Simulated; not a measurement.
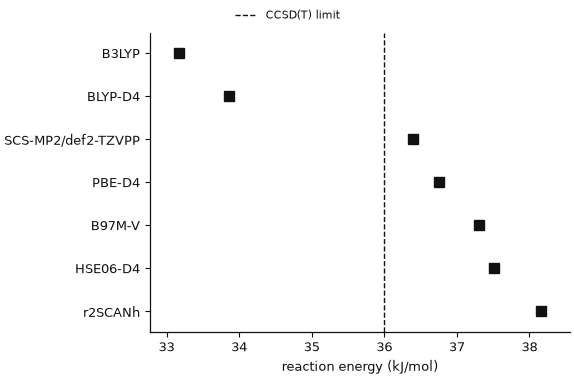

Electronic reaction energy of C₄H₆F₄ (FC(F)CCC(F)F) → C₄H₆F₄ (FCC(F)CC(F)F) (SMILES in brackets) at several levels (functionals in def2-TZVPP unless a basis is named), isolated molecules at PBE0-D4 triple-zeta geometries, minima by their frequencies, no zero-point or thermal terms. The line is frozen-core CCSD(T) at the basis limit (MP2 extrapolated from triple and quadruple zeta, plus CCSD(T) less MP2 in a smaller set). No dispersion term is added to B3LYP and r2SCANh. The distance of SCS-MP2/def2-TZVPP to the limit includes basis error.

What range do the values span, the line included?

Answer. From 33.2 kJ/mol (B3LYP) to 38.2 kJ/mol (r2SCANh).

Give the values.

Answer.
| level | kJ/mol | less CCSD(T) limit |
| --- | --- | --- |
| B3LYP | 33.2 | −2.8 |
| BLYP-D4 | 33.9 | −2.1 |
| SCS-MP2/def2-TZVPP | 36.4 | 0.4 |
| PBE-D4 | 36.8 | 0.8 |
| B97M-V | 37.3 | 1.3 |
| HSE06-D4 | 37.5 | 1.5 |
| r2SCANh | 38.2 | 2.2 |
| CCSD(T) limit | 36.0 | 0.0 |

Caveats: one conformer of each flexible molecule.
